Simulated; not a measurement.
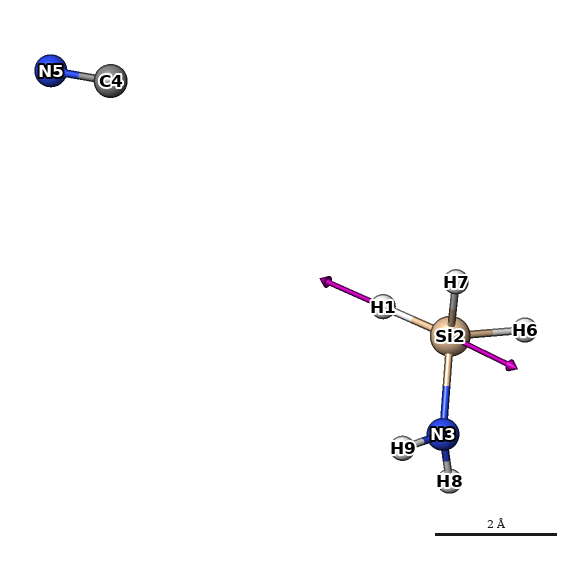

Arrows show the forces on the atoms, 2 Å of arrow for 1 eV/Å; forces under a tenth of the largest aren't drawn. The species is neutral and a spin doublet. Level of theory: PBE0-D4/def2-SVP.

Which bond do the forces act along most?

H1–Si2, now 1.471 Å: the forces push its atoms apart, so a first step downhill lengthens it.

List the force components in the frame of the picture (x right, y up, z towards the viewer), in eV/Å.

```tsv
atom	Fx	Fy	Fz
H1	−0.46	0.20	−0.34
Si2	0.45	−0.22	0.34
N3	0.02	−0.01	0.02
C4	−0.02	0.00	−0.01
N5	0.02	0.00	0.01
H6	0.00	0.01	−0.01
H7	0.00	0.01	0.00
H8	0.00	0.00	−0.02
H9	−0.02	0.01	0.01
```

Run time: the PBE0-D4/def2-SVP run behind this (9 atoms in its input) took 50 s (wall time) on 4 threads of Arm Neoverse V1. The host was shared, and the program was a development build.
